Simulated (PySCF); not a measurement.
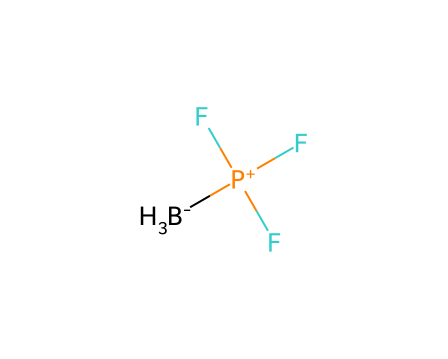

The drawing above gives the connectivity. The geometry was computed by an optimisation with PBE0-D3(BJ)/def2-SVP. No frequency run is at hand to confirm it as a minimum.

Describe the 3D structure.

Formula BF₃H₃P. Its SMILES string is `[BH3-][P+](F)(F)F`. It has no ring. Among its groups: B–H bond. Coordination: 1 B tetrahedral; 1 P tetrahedral.

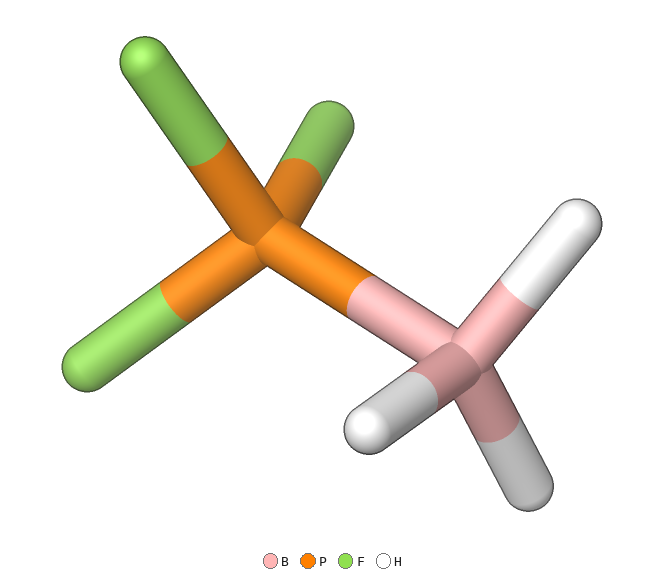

Run time: the PBE0-D3(BJ)/def2-SVP geometry optimisation behind this (8 atoms in its input) took 28 s of wall time on one thread of Arm Neoverse V1, with a peak memory of 0.37 GiB. The host was shared, so the time is rough.
